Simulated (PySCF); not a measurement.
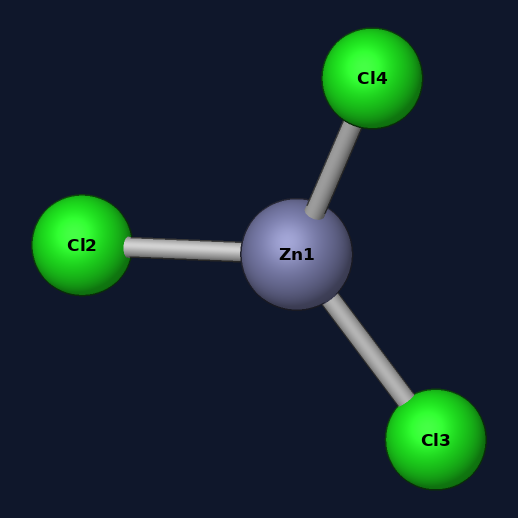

The questions are on atomic polar tensor charges. The species has charge −1 and is a spin singlet. Computed geometry: PBE0/def2-SVPD optimisation. Method: RKS-based PBE0, Zn def2-SVPD, Cl def2-SVPD; non-relativistic; density fitting (PySCF 2.14.0).

Give the atomic polar tensor charges atom by atom.

```json
{"atom": "Zn1", "value (e)": "1.23"}
{"atom": "Cl2", "value (e)": "−0.74"}
{"atom": "Cl3", "value (e)": "−0.74"}
{"atom": "Cl4", "value (e)": "−0.74"}
```

The PySCF run behind this (4 atoms in its input) needed 16 s (wall time) on 4 threads (processor not recorded).
